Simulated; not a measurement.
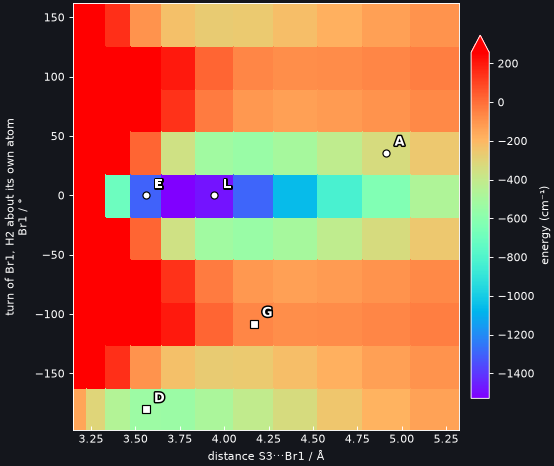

The pair BrH···H₂S. The turn is about an axis along (0.51, −0.77, −0.39) in the frame of the relaxed pair, normal to the line between the partners. First axis: distance S3···Br1. Second axis: turn of Br1, H2 about its own atom Br1. The grid has 11 × 10 points. Points are written as (first, second). All energies are given in cm⁻¹ relative to the two partners far apart, frozen as in the relaxed pair, each in its own basis (no counterpoise correction). Energies and slopes of some neighbouring points disagree (a jump in structure or state, or too coarse a mesh). Method: RKS PBE0-D4/def2-TZVPD.

Drawn: one coloured cell a grid point, one colour for all values above the top of the scale, lettered points.

Question: Rank the lettered points by energy, lowest first.

Answer: L (−1483 cm⁻¹), E (−1305 cm⁻¹), D (−537 cm⁻¹), A (−330 cm⁻¹), G (−57 cm⁻¹).

Run time: the run behind this (5 atoms in its input) took 9.5 min of wall time on one thread of Arm Neoverse V1. The host was shared with other jobs. The program was a development build.
